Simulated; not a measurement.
# Layer-resolved density of states of B/Be(0001)

The density of states of B/Be(0001), projected onto the atoms of each layer (PBEsol, 8 × 8 k-points in the plane). Symbols along the top name the layers, the dashed line is the Fermi level. The brightest or darkest 1 % of values share one colour.

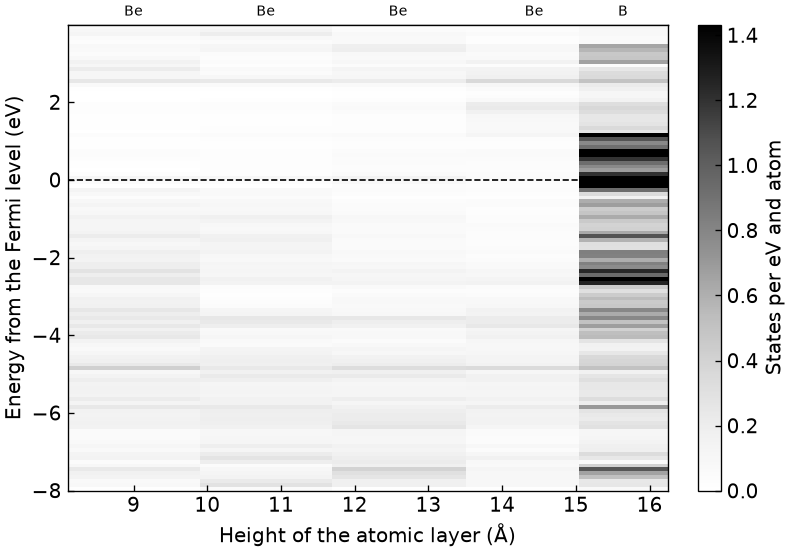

Within 1 eV of the Fermi level the B layer at 15.6 Å (one atom a cell, where full layers have four) has the most states, 1.05 per eV and atom, and the Be layer at 14.4 Å the fewest, 0.04. There is one B atom to 18.2 Å² of surface. B sits on the upper face alone, in fcc hollows; whether it would rather sit elsewhere isn't told here. The lower face is bare.

Unless a measurement is named, the values are calculated.

The run (relaxation of atoms and DOS, PBEsol, Be16B, 17 atoms, k-mesh 8×8×1, cutoff 420 eV) took 3 min on 4 threads of Arm Neoverse V1, shared host.
